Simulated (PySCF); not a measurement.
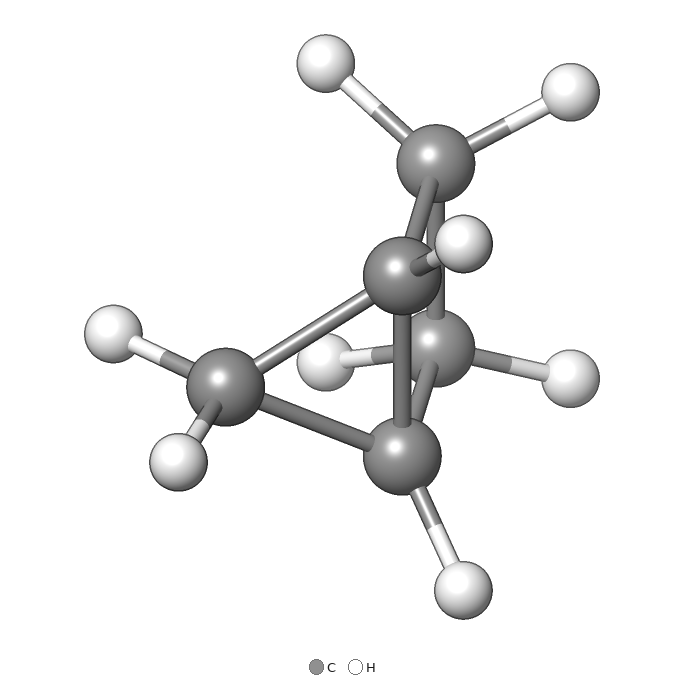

The picture shows a molecular structure as a ball-and-stick model. Every bond is drawn as one stick, whatever its order.

The computed structure is the end point of a GFN2-xTB optimisation. No frequency run is at hand to confirm it as a minimum.

Question: What is the molecular formula?

Answer: C5H8, 13 atoms: 5 carbon and 8 hydrogen.

Question: Does it have rings?

Answer: Independent rings (smallest set): 1 of 3 members, 1 of 4 members.

Question: How many bonds of each kind are drawn?

Answer: 8 C–H, 6 C–C.

Question: Give the symmetry (Schoenflies symbol).

Answer: Cs.

More results for the same structure follow; atom numbers are the same in all pictures, views and colours differ.

### Geometry

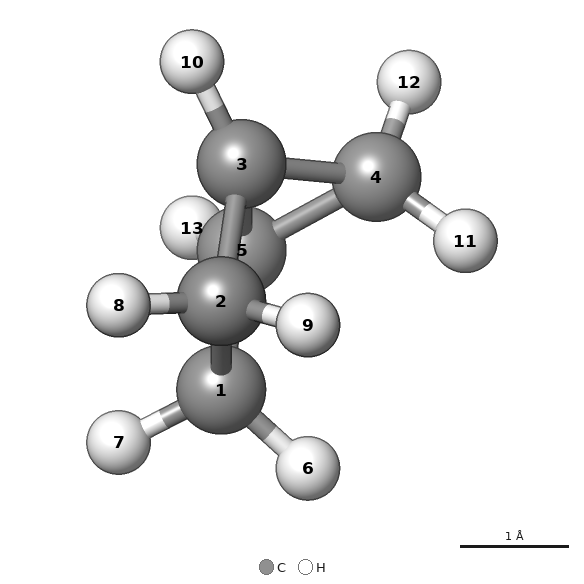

Numbered structure. No frequency run is at hand to confirm it as a minimum.

Question: What is the dihedral angle C2–C1–C5–C4?

Answer: 58° in size, that is gauche.

### Polarisability

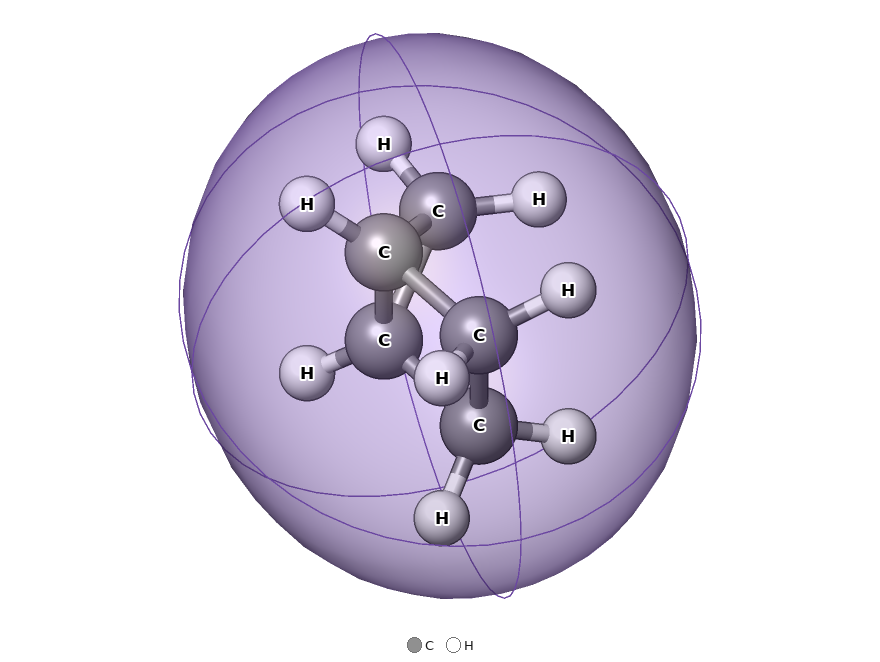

The ellipsoid shows the static dipole polarisability: its half-axes are proportional to the principal values. No frequency run is at hand to confirm it as a minimum. Computed with CAM-B3LYP/def2-SVPD (PySCF 2.14.0).

Question: Give the principal values, the mean and the anisotropy.

Answer: Principal values 49.8, 53.4, 57.3 bohr³; mean 53.5 bohr³ (7.92 Å³); anisotropy 6.5 bohr³, so the longest axis is 1.15 times the shortest.

### Core levels

No frequency run is at hand to confirm it as a minimum. Method: delta-SCF UKS SCAN, pcX-2 on the ionised atom, pcseg-1 elsewhere, spin-free X2C (PySCF 2.14.0).

Give the core-electron binding energies (to vacuum) of C1 1s, C3 1s, C4 1s.

```csv
atom,level,binding energy (eV)
C1,1s,290.4
C3,1s,290.4
C4,1s,290.4
```

### Excitation

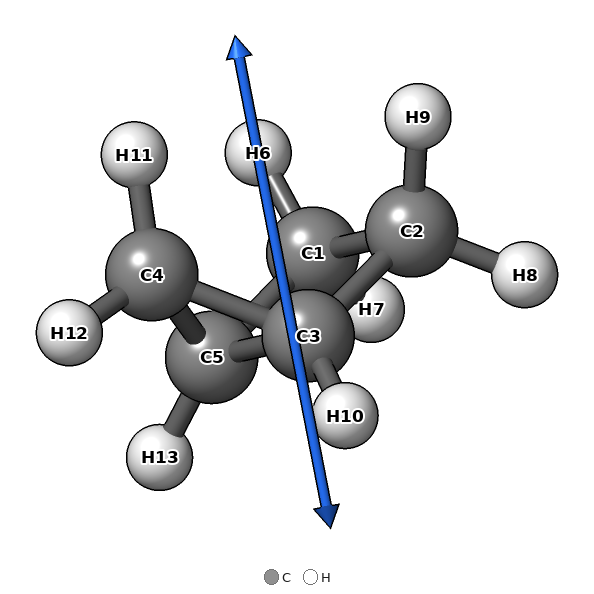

The double arrow shows the direction of the transition dipole to excited singlet state 4 (its length means nothing). No frequency run is at hand to confirm it as a minimum. Method: TDDFT CAM-B3LYP/def2-SVPD, vertical, gas phase, core orbitals frozen in the response (PySCF 2.14.0).

Question: Give its energy, strength and character.

Answer: 8.08 eV (153 nm), oscillator strength 0.070, mainly HOMO → LUMO+2 (weight 0.72); transition dipole 1.51 D.

Run times: of two timed runs behind this (inputs of 13 atoms), the shorter took 13 s of wall time and the longer 20 s, on one thread (processor not recorded). Among them: TDDFT CAM-B3LYP/def2-SVPD, 13 s.
